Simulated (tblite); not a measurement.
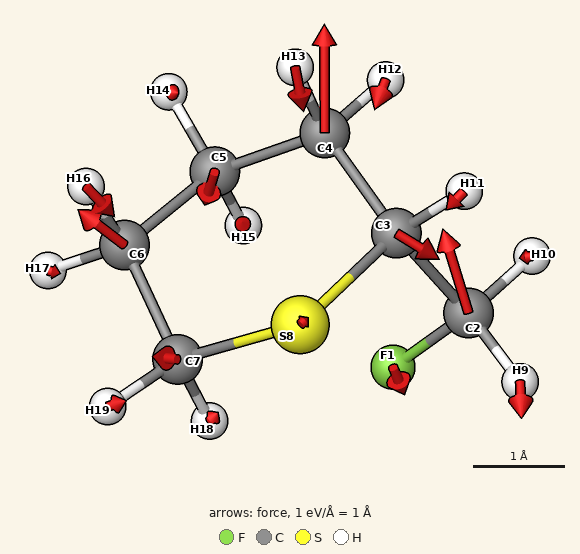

Starting geometry of C6H11FS with the computed forces as red arrows. A ball-and-stick model, seen at a tilt.

Computed with GFN2-xTB geometry optimisation, gas phase (tblite). 

Question: What follows when this structure is relaxed?

Answer: It isn't relaxed: the largest force vector, on C4, is 1.22 eV/Å. The final displacements have little in common with the starting forces (cosine between the two patterns 0.29). The atom that moves furthest after the best rigid fit is F1 (0.11 Å). Largest moves by element: F 0.11 Å, H 0.10 Å, C 0.05 Å, S 0.03 Å. Among the contacts that change: C2–C3 1.548 → 1.526 Å, C4–H12 1.109 → 1.094 Å, C2–H9 1.080 → 1.095 Å, F1–C2 1.360 → 1.372 Å. Bond angles that change, for instance: H12–C4–H13 104.5° → 107.9°, F1–C2–C3 110.7° → 113.9°, F1–C2–H9 109.0° → 106.4°. The energy falls by 8.35 kJ/mol in 44 geometry steps.

Timing: the GFN2-xTB geometry optimisation behind this (19 atoms in its input) took 0.46 s (wall time) on one thread of Arm Neoverse N1, with a peak memory of 0.18 GiB. The host was shared with other jobs.
